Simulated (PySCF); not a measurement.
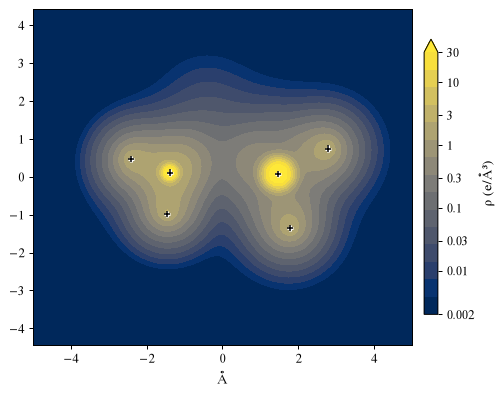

The total electron density on a plane through atoms (crosses mark nuclei in the plane).

Method: PBE0/pcSseg-1, SCF density, gas phase, non-relativistic (PySCF 2.14.0).

Candidates:
A. CH8SSi3
B. C3H8OS (SMILES COCCS)
C. C5H7 (SMILES C=C/C=C\[CH2+]) (charge +1)

### Which candidate gave the map?

Candidate A: CH8SSi3 on the plane of atoms H12, Si5 and H13, which holds C, Si and H. C–H (1.09 Å): ρ is about 1.9 e/Å³ halfway.

Cost: 3 timed runs behind this (PBE0/pcSseg-1 NMR shielding; inputs of 12 to 13 atoms) took 9.1 to 23 s of wall time each, on one thread of various Arm Neoverse and Intel Xeon processors. The hosts were shared, so the times are rough.
